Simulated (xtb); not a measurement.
# Run report: B2AsH5 (charge +1), energy and gradient calculation

System: B2AsH5, charge +1, multiplicity 2.
Method: GFN1-xTB (xtb 6.7.1).

The geometry is that of the parent species in another charge or spin state. The geometry comes from this level: GFN2-xTB.

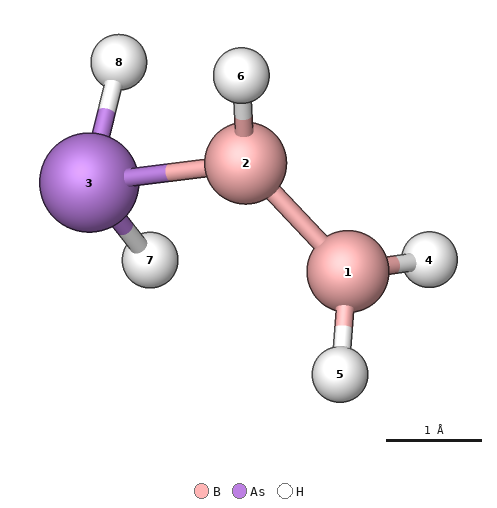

*The structure as given in the input (ball-and-stick view, seen at a tilt; atoms are numbered from 1 in the order of the input).*

### Input (geom.xyz)
```
8

B     -0.51224000     0.88908000    -0.89226000
B     -0.05647000     0.59796000     0.60424000
As     1.20086000    -0.98957000     0.73433000
H     -1.47975000     0.40316000    -1.35496000
H      0.15821000     1.46340000    -1.67118000
H     -0.28686000     1.10698000     1.63673000
H      0.79154000    -1.66652000    -0.54964000
H      0.18471000    -1.80450000     1.49274000
```

Run as:
```bash
xtb geom.xyz --gfn 1 --grad --chrg 1 -u 1 > xtb.out
```

### The program's output
```
* xtb version 6.7.1
   ID    Z sym.   atoms
    1    5 B      1, 2
    2   33 As     3
    3    1 H      4-8

           -------------------------------------------------
          |                Calculation Setup                |
           -------------------------------------------------

          program call               : xtb geom.xyz --gfn 1 --grad --chrg 1 -u 1
          coordinate file            : geom.xyz
          omp threads                :                     1

           -------------------------------------------------
          |                 G F N 1 - x T B                 |
           -------------------------------------------------

      * Hamiltonian:
        H0-scaling (s, p, d)           1.850000    2.250000    2.000000
        zeta-weighting                 0.000000
      * Dispersion:
        s8                             2.400000
        a1                             0.630000
        a2                             5.000000
        s9                             0.000000
      * Repulsion:
        kExp                           1.500000
        rExp                           1.000000
      * Coulomb:
        alpha                          2.000000
        third order                    atomic
        anisotropic                    false
      * Halogen bond correction:
        rad-scale                      1.300000
        damping                        0.440000

          ...................................................
          :                      SETUP                      :
          :.................................................:
          :  # basis functions                  28          :
          :  # atomic orbitals                  27          :
          :  # shells                           17          :
          :  # electrons                        15          :
          :  # halogen bonds                     0          :
          :  max. iterations                   250          :
          :  Hamiltonian                  GFN1-xTB          :
          :  restarted?                      false          :
          :  GBSA solvation                  false          :
          :  PC potential                    false          :
          :  electronic temp.          300.0000000     K    :
          :  accuracy                    1.0000000          :
          :  -> integral cutoff          0.2500000E+02      :
          :  -> integral neglect         0.1000000E-07      :
          :  -> SCF convergence          0.1000000E-05 Eh   :
          :  -> wf. convergence          0.2000000E-04 e    :
          :  Broyden damping             0.4000000          :
          :  net charge                          1          :
          :  unpaired electrons                  1          :
          ...................................................

 iter      E             dE          RMSdq      gap      omega  full diag
   1     -7.1175888 -0.711759E+01  0.636E+00    3.52       0.0  T
   2     -6.3828212  0.734768E+00  0.761E+00    1.82       1.0  T
   3     -7.3363243 -0.953503E+00  0.282E+00    3.30       1.0  T
   4     -7.3399377 -0.361349E-02  0.108E+00    3.04       1.0  T
   5     -7.3536891 -0.137513E-01  0.954E-02    3.20       1.0  T
   6     -7.3537391 -0.500683E-04  0.770E-02    3.17       1.0  T
   7     -7.3538303 -0.911897E-04  0.758E-03    3.18       4.7  T
   8     -7.3538313 -0.938718E-06  0.223E-03    3.18      15.8  T
   9     -7.3538313 -0.652580E-07  0.540E-04    3.18      65.5  T
  10     -7.3538313 -0.142092E-09  0.182E-04    3.18     194.1  T
  11     -7.3538313 -0.521956E-09  0.392E-05    3.18     902.9  T

   *** convergence criteria satisfied after 11 iterations ***

         #    Occupation            Energy/Eh            Energy/eV
      -------------------------------------------------------------
         1        2.0000           -0.9752165             -26.5370
         2        2.0000           -0.8076421             -21.9771
         3        2.0000           -0.7653798             -20.8270
         4        2.0000           -0.7220070             -19.6468
         5        2.0000           -0.7030354             -19.1306
         6        2.0000           -0.6837380             -18.6055
         7        2.0000           -0.6789491             -18.4751
         8        1.0000           -0.6492862             -17.6680 (HOMO)
         9                         -0.5324212             -14.4879 (LUMO)
        10                         -0.5077387             -13.8163
        11                         -0.4477448             -12.1838
        12                         -0.4081007             -11.1050
        13                         -0.3418658              -9.3026
       ...                                ...                  ...
        27                          0.5746472              15.6369
      -------------------------------------------------------------
                  HL-Gap            0.1168650 Eh            3.1801 eV
             Fermi-level           -0.6274841 Eh          -17.0747 eV

 SCC (total)                   0 d,  0 h,  0 min,  0.007 sec
 SCC setup                      ...        0 min,  0.000 sec (  1.360%)
 Dispersion                     ...        0 min,  0.000 sec (  0.447%)
 classical contributions        ...        0 min,  0.000 sec (  0.285%)
 integral evaluation            ...        0 min,  0.002 sec ( 21.181%)
 iterations                     ...        0 min,  0.002 sec ( 33.861%)
 molecular gradient             ...        0 min,  0.003 sec ( 40.120%)
 printout                       ...        0 min,  0.000 sec (  2.573%)

         :::::::::::::::::::::::::::::::::::::::::::::::::::::
         ::                     SUMMARY                     ::
         :::::::::::::::::::::::::::::::::::::::::::::::::::::
         :: total energy              -7.278115281014 Eh    ::
         :: gradient norm              0.040259292408 Eh/a0 ::
         :: HOMO-LUMO gap              3.180059725902 eV    ::
         ::.................................................::
         :: SCC energy                -7.353831331340 Eh    ::
         :: -> electrostatic           0.123052883991 Eh    ::
         :: repulsion energy           0.077905252714 Eh    ::
         :: dispersion energy         -0.002189202388 Eh    ::
         :: halogen bond corr.         0.000000000000 Eh    ::
         :: add. restraining           0.000000000000 Eh    ::
         :: total charge               1.000000000000 e     ::
         :::::::::::::::::::::::::::::::::::::::::::::::::::::

           -------------------------------------------------
          |                Property Printout                |
           -------------------------------------------------

    * Orbital Energies and Occupations

         #    Occupation            Energy/Eh            Energy/eV
      -------------------------------------------------------------
         1        2.0000           -0.9752165             -26.5370
         2        2.0000           -0.8076421             -21.9771
         3        2.0000           -0.7653798             -20.8270
         4        2.0000           -0.7220070             -19.6468
         5        2.0000           -0.7030354             -19.1306
         6        2.0000           -0.6837380             -18.6055
         7        2.0000           -0.6789491             -18.4751
         8        1.0000           -0.6492862             -17.6680 (HOMO)
         9                         -0.5324212             -14.4879 (LUMO)
        10                         -0.5077387             -13.8163
        11                         -0.4477448             -12.1838
        12                         -0.4081007             -11.1050
        13                         -0.3418658              -9.3026
        14                         -0.3041187              -8.2755
        15                         -0.2957342              -8.0473
        16                         -0.2906225              -7.9082
        17                         -0.2830862              -7.7032
        18                         -0.2626120              -7.1460
        19                         -0.2344071              -6.3785
       ...                                ...                  ...
        27                          0.5746472              15.6369
      -------------------------------------------------------------
                  HL-Gap            0.1168650 Eh            3.1801 eV
             Fermi-level           -0.6274841 Eh          -17.0747 eV

  Mulliken/CM5 charges         n(s)   n(p)   n(d)
     1B     0.23911  0.02139   1.072  1.689  0.000
     2B     0.27836  0.10736   1.123  1.599  0.000
     3As    0.16090  0.09128   1.824  2.945  0.070
     4H     0.02579  0.13480   0.974  0.000  0.000
     5H     0.04306  0.15200   0.957  0.000  0.000
     6H     0.02607  0.13748   0.974  0.000  0.000
     7H     0.10629  0.17099   0.894  0.000  0.000
     8H     0.12042  0.18472   0.880  0.000  0.000

Wiberg/Mayer (AO) data.
largest (>0.10) Wiberg bond orders for each atom

 ---------------------------------------------------------------------------
     #   Z sym  total        # sym  WBO       # sym  WBO       # sym  WBO
 ---------------------------------------------------------------------------
     1   5 B    3.045 --     2 B    1.012     4 H    0.900     5 H    0.881
                             3 As   0.209
     2   5 B    3.006 --     1 B    1.012     6 H    0.921     3 As   0.869
     3  33 As   3.031 --     7 H    0.937     8 H    0.934     2 B    0.869
                             1 B    0.209
     4   1 H    0.999 --     1 B    0.900
     5   1 H    0.995 --     1 B    0.881
     6   1 H    0.993 --     2 B    0.921
     7   1 H    0.986 --     3 As   0.937
     8   1 H    0.984 --     3 As   0.934
 ---------------------------------------------------------------------------

Topologies differ in total number of bonds
Writing topology from bond orders to xtbtopo.mol

 dipole moment from electron density (au)
     X       Y       Z
   0.2334  -0.1485   0.3085  total (Debye):    1.053

           -------------------------------------------------
          | TOTAL ENERGY               -7.278115281014 Eh   |
          | GRADIENT NORM               0.040259292408 Eh/α |
          | HOMO-LUMO GAP               3.180059725902 eV   |
           -------------------------------------------------

------------------------------------------------------------------------
------------------------------------------------------------------------
 total:
 *  cpu-time:     0 d,  0 h,  0 min,  0.014 sec
 * ratio c/w:     0.999 speedup
 SCF:
 *  cpu-time:     0 d,  0 h,  0 min,  0.007 sec
 * ratio c/w:     0.999 speedup
```

### Standard error
```
normal termination of xtb
```

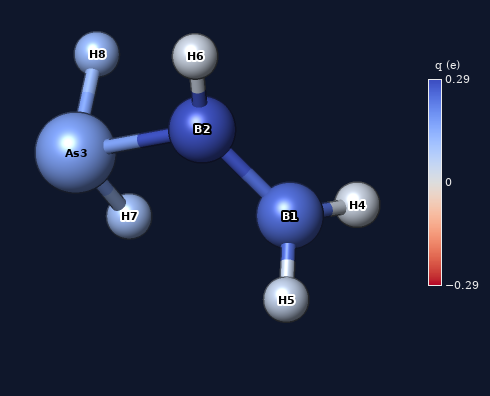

*Mulliken charges, as the colour of each atom (ball-and-stick view, seen at a tilt; atoms are numbered from 1 in the order of the input).*

By element: B +0.24 to +0.28, As +0.16 and H +0.03 to +0.12 e.

### Key numbers

```tsv
quantity	value
outcome	converged
electrons treated	15
total energy	−7.278115 hartree
dispersion energy	−0.002189 hartree
basis functions	28
largest force	1.490 eV/Å
hardware	1 thread of Intel Xeon @ 2.50GHz (Skylake/Cascade Lake), 16 GiB of memory available, shared host
peak memory	0.069 GiB
```
